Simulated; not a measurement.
**AlFH$_{6}$OSi$_{2}$ (SMILES [F][AlH][O][SiH2][SiH3]): density, localisation and related maps**

```xyz
11

Al    2.0255    0.2560   -1.5927
F     1.2573    1.7240   -1.7297
O     2.4676   -0.2427   -0.0405
Si    2.5470   -0.0081    1.6029
Si    1.5726    2.0530    2.1736
H     2.3113   -0.6018   -2.8683
H     3.9779   -0.0362    2.0389
H     1.8313   -1.1229    2.2979
H     0.1370    2.0791    1.7554
H     2.2945    3.1714    1.4920
H     1.6466    2.2640    3.6539
```

Geometry: PBE0-D3(BJ)/def2-SVP.

Theory: isolated molecule in a Gaussian basis; Kohn-Sham density functional theory, functional PBE0.

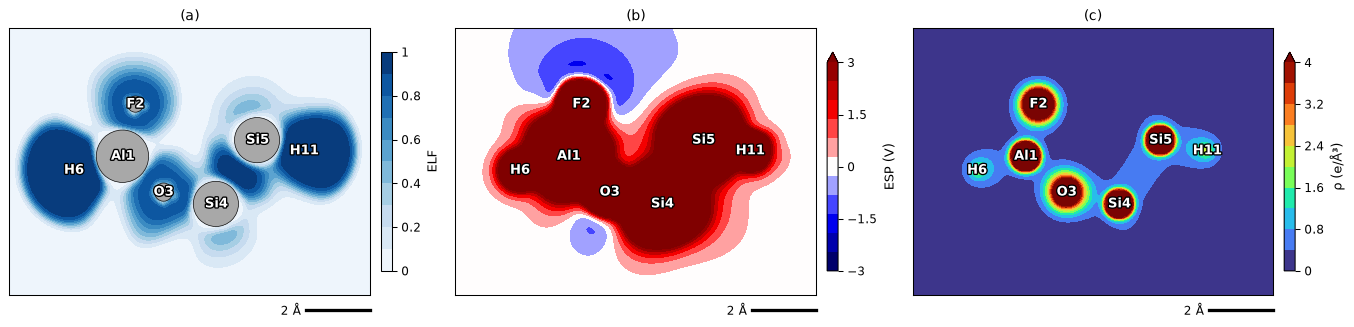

Figure 1. (a) ELF; (b) molecular electrostatic potential; (c) total electron density on the plane of atoms Si4, Si5 and H11. Grey discs cover the atomic cores in the ELF map.

What do the fields say about this system?

Answer. The section cuts through Al, F, O, Si and H sites.
Si–O (1.66 Å): ρ is about 1 e/Å³ halfway; the ELF peaks at about 0.85 between the atoms (a shared but strongly polarised pair).
Al–F (1.66 Å): ρ is about 0.81 e/Å³ halfway; the ELF peaks at about 0.85 in the valence shell of F, 0.6 Å from its nucleus, and is about 0.30 at the midpoint.
Al–O (1.69 Å): ρ is about 0.83 e/Å³ halfway; the ELF peaks at about 0.85 in the valence shell of O, 0.7 Å from its nucleus, and is about 0.35 at the midpoint.
Si–Si (2.35 Å): ρ is about 0.65 e/Å³ halfway; the ELF peaks at about 1 between the atoms, as expected for a covalent bond.
Si–H (1.50 Å): ρ at the midpoint is about 0.74 e/Å³; the ELF climbs to about 1 towards the hydrogen, as it does in any bond to H.
The ELF also peaks beside O3 and F2, away from the bonds: lone-pair regions.
In this plane, outside the dense part of the molecule, the potential is most negative (−1.4 V) near F2.

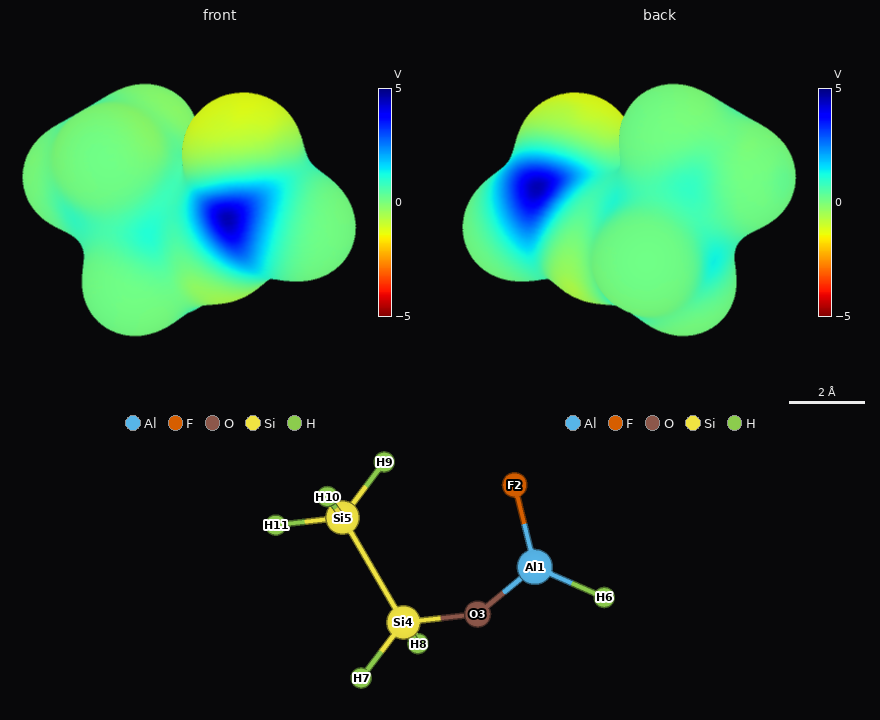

Figure 2. The electrostatic potential painted on the density surface at 0.002 e/bohr³, seen from the front and from behind; the colour scale runs from red (negative) to blue (positive). The bare structure is drawn below in the same view.

Where is the surface potential most negative and most positive?

Answer. The most negative region (about −1.2 V) lies over F2, the most positive (about +4.3 V) over Al1.

What dipole moment does the calculation give?

Answer. Its dipole moment is 1.20 D.

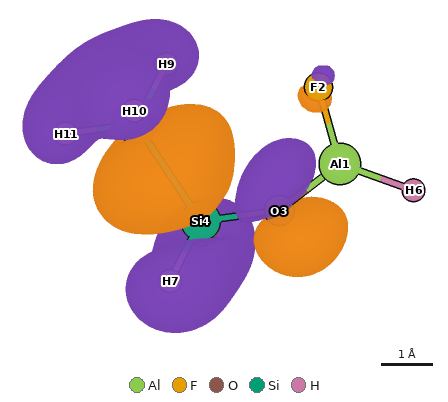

Figure 3. The HOMO at ±0.06 Å⁻³ᐟ² (orange and purple are the two phases), seen at a tilt.

What is the character of this orbital?

Answer. Its weight (Hirshfeld) is mainly on Si5 (about 35 %), Si4 (about 30 %) and O3 (about 15 %). Its energy is −7.90 eV.

The run behind this (11 atoms in its input) took 3.3 s (wall time) on 2 threads of Intel Xeon 6975P-C (Granite Rapids). The command was `dft run input.yaml --threads 2 --pin off --max-ram 4350MiB --events-out events.jsonl --progress --plain --runs-dir runs`. The host was shared with other jobs. The program was a development build.
